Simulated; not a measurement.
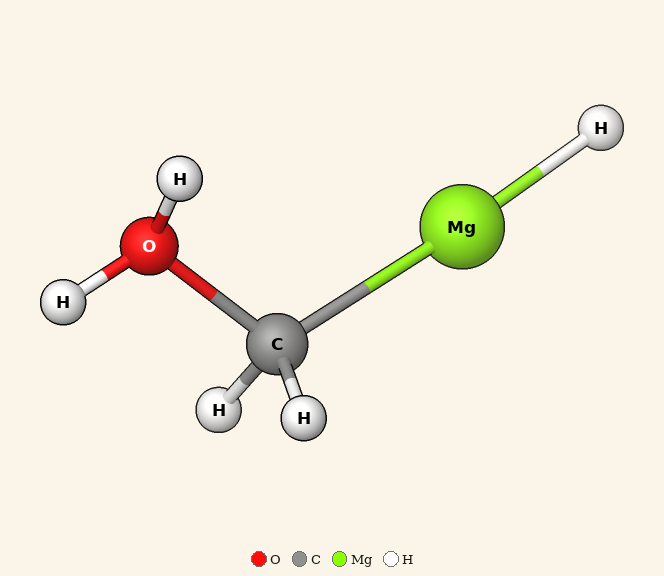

Source: calculation with the program.

Rendered structure (ball-and-stick style).

State: charge +1, singlet.

Description:

It has 8 atoms: 1 carbon, 5 hydrogen, 1 magnesium and 1 oxygen (CH₅MgO⁺). This geometry has C1 symmetry. Coordination: 1 O trigonal pyramidal; 1 C tetrahedral; 1 Mg linear.

Timing: the PBE0-D4/def2-TZVP run behind this (8 atoms in its input) took 17 s (wall time) on 2 threads of Arm Neoverse V1. The host was shared, so the time is rough. The program was a development build.
